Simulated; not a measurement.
**Ligand exchange: B(CH3)2Cl + SnH3(NH2) → B(CH3)2(NH2) + SnH3Cl**

Species: B(CH3)2Cl (chlorodimethylborane), singlet; SnH3(NH2), singlet; B(CH3)2(NH2), singlet; SnH3Cl `[Cl][SnH3]`, singlet. The partners trade Cl for NH2: B–Cl and Sn–NH2 bonds give way to B–NH2 and Sn–Cl.

Shapes, held fixed at every level: PBE0-D4/def2-TZVP. Programs: an electronic-structure code. The zero-point and thermal change to 298 K, harmonic and unscaled (PBE0-D4/def2-TZVP), is +6.2 kJ/mol.

```tsv
level	kind	ΔH(298 K) (kJ/mol)	less CCSD(T)/def2-TZVPP
HF/def2-SVP	Hartree–Fock	-146.4	-26.8
HF/def2-TZVPP	Hartree–Fock	-136.6	-17.0
r2SCAN-D4/def2-TZVPP	meta-GGA	-124.9	-5.3
B3LYP-D4/def2-TZVPP	global hybrid	-128.8	-9.2
wB97M-V/def2-TZVPP	range-separated hybrid	-126.3	-6.7
CCSD(T)/def2-SVP	coupled cluster or CI	-130.3	-10.7
CCSD/def2-SVP	coupled cluster or CI	-132.2	-12.6
CCSD(T)/def2-TZVPP	coupled cluster or CI	-119.6	0.0
```

The highest level, CCSD(T)/def2-TZVPP, gives ΔH(298 K) = -119.6 kJ/mol; the levels span -146.4 to -119.6. The column of differences is taken from that level and isn't an error. No measured value is set beside it here. For atoms past krypton def2 sets carry core potentials with scalar relativity. Correlated rows may include outer-core shells of Sn, which these sets cover unevenly.

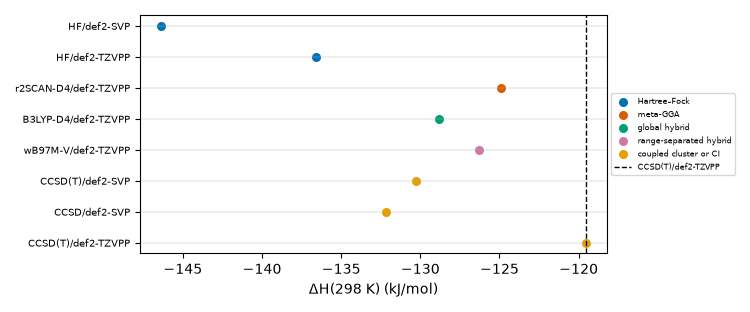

The values of the table, level by level.

Run times: 24 timed runs behind this (inputs of 5 to 12 atoms) needed 0.65 s to 3.2 min of wall time each (median 5.8 s), on 2 to 4 threads of Arm Neoverse V1 (where recorded). For example: CCSD(T)/def2-SVP single point (4 runs), 0.65 to 5 s each; PBE0-D4/def2-TZVP vibrational analysis (4 runs), 15 s to 3.2 min each. Each time covers all that its run computed. Some hosts were shared, so the times are rough. The program was a development build.
